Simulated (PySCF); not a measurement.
**C7H14GeO (SMILES [GeH3][O]C1CCC=CCC1): density, localisation and related maps**

```json
{"atom": "Ge", "x (Å)": "2.8993", "y (Å)": "-0.9572", "z (Å)": "-0.1874"}
{"atom": "O", "x (Å)": "1.3664", "y (Å)": "-0.5720", "z (Å)": "0.6375"}
{"atom": "C", "x (Å)": "0.1604", "y (Å)": "-0.3808", "z (Å)": "-0.0697"}
{"atom": "C", "x (Å)": "-0.3735", "y (Å)": "-1.7115", "z (Å)": "-0.5908"}
{"atom": "C", "x (Å)": "-1.6140", "y (Å)": "-1.6148", "z (Å)": "-1.4820"}
{"atom": "C", "x (Å)": "-2.8953", "y (Å)": "-1.3103", "z (Å)": "-0.7588"}
{"atom": "C", "x (Å)": "-3.1031", "y (Å)": "-0.2323", "z (Å)": "0.0050"}
{"atom": "C", "x (Å)": "-2.0879", "y (Å)": "0.8449", "z (Å)": "0.2633"}
{"atom": "C", "x (Å)": "-0.7718", "y (Å)": "0.3635", "z (Å)": "0.8758"}
{"atom": "H", "x (Å)": "2.9917", "y (Å)": "-2.4617", "z (Å)": "-0.5132"}
{"atom": "H", "x (Å)": "2.9687", "y (Å)": "-0.1285", "z (Å)": "-1.4884"}
{"atom": "H", "x (Å)": "3.9894", "y (Å)": "-0.5536", "z (Å)": "0.8132"}
{"atom": "H", "x (Å)": "0.3385", "y (Å)": "0.2754", "z (Å)": "-0.9515"}
{"atom": "H", "x (Å)": "0.4344", "y (Å)": "-2.1875", "z (Å)": "-1.1735"}
{"atom": "H", "x (Å)": "-0.5694", "y (Å)": "-2.3737", "z (Å)": "0.2689"}
{"atom": "H", "x (Å)": "-1.4328", "y (Å)": "-0.8433", "z (Å)": "-2.2553"}
{"atom": "H", "x (Å)": "-1.7266", "y (Å)": "-2.5610", "z (Å)": "-2.0315"}
{"atom": "H", "x (Å)": "-3.7133", "y (Å)": "-2.0304", "z (Å)": "-0.8688"}
{"atom": "H", "x (Å)": "-4.0818", "y (Å)": "-0.1216", "z (Å)": "0.4843"}
{"atom": "H", "x (Å)": "-2.5267", "y (Å)": "1.6012", "z (Å)": "0.9306"}
{"atom": "H", "x (Å)": "-1.8664", "y (Å)": "1.3776", "z (Å)": "-0.6816"}
{"atom": "H", "x (Å)": "-0.2030", "y (Å)": "1.2296", "z (Å)": "1.2489"}
{"atom": "H", "x (Å)": "-0.9705", "y (Å)": "-0.2809", "z (Å)": "1.7481"}
```

Geometry: PBE0-D3(BJ)/def2-SVP.

Level of theory: PySCF, B3LYP/def2-SVPD, SCF density, gas phase.

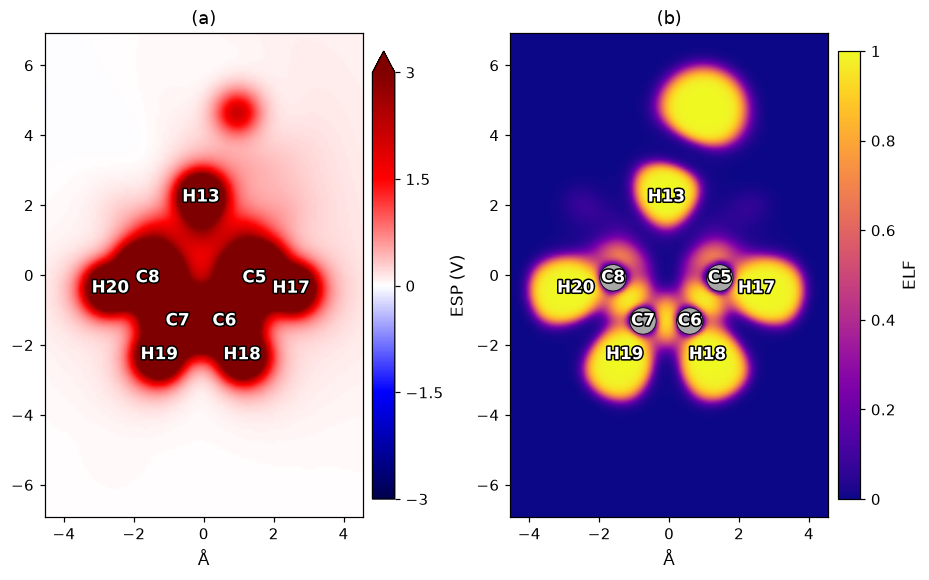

Figure 1. (a) molecular electrostatic potential; (b) electron localisation function on the plane of atoms C8, C7 and H19. Grey discs cover the atomic cores in the ELF map.

Q: Interpret the plot.

A:
- The section cuts through C and H sites.
- C–C (1.34 Å): the ELF peaks at about 0.95 between the atoms; a short, multiple covalent bond.
- C–H (1.10 Å): the ELF climbs to about 1 towards the hydrogen, as it does in any bond to H; a covalent bond by its length.
- C–C (1.50 Å): the ELF peaks at about 0.95 between the atoms: localised, covalent bonding.
- The potential has no marked negative region in this plane.

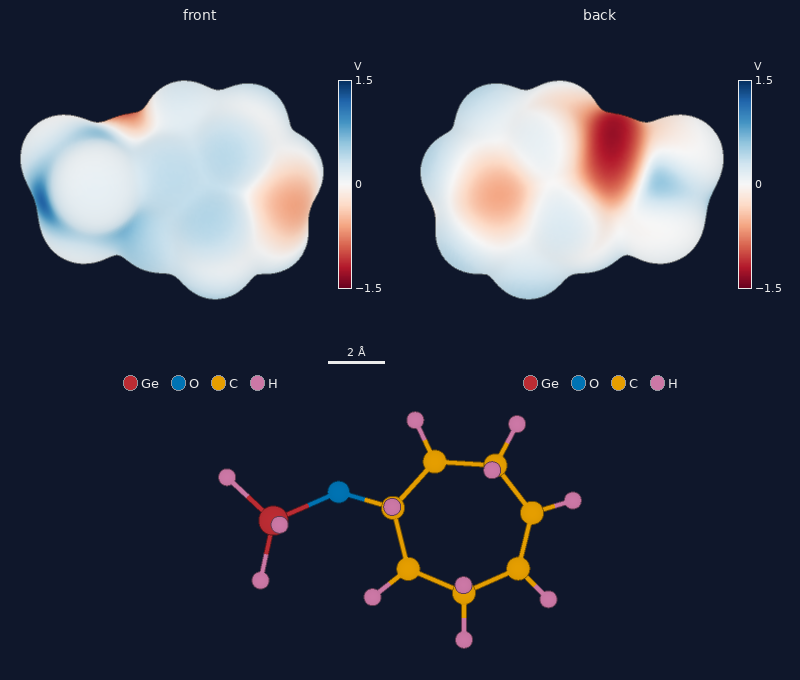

Figure 2. The electrostatic potential painted on the density surface at 0.001 e/bohr³, seen from the front and from behind; red is negative and blue positive. The bare structure is drawn below in the same view.

Q: Describe the electrostatic potential map.

A: The most negative region (about −1.3 V) lies over O2, the most positive (about +1.0 V) over Ge1. O2 is a likely acceptor of a hydrogen bond.

Q: What dipole moment does the calculation give?

A: Its dipole moment is 1.08 D.

Timing: the TDDFT B3LYP/def2-SVPD run behind this (23 atoms in its input) took 5.8 min (wall time) on one thread of Arm Neoverse V1, with a peak memory of 1.5 GiB. The host was shared with other jobs.
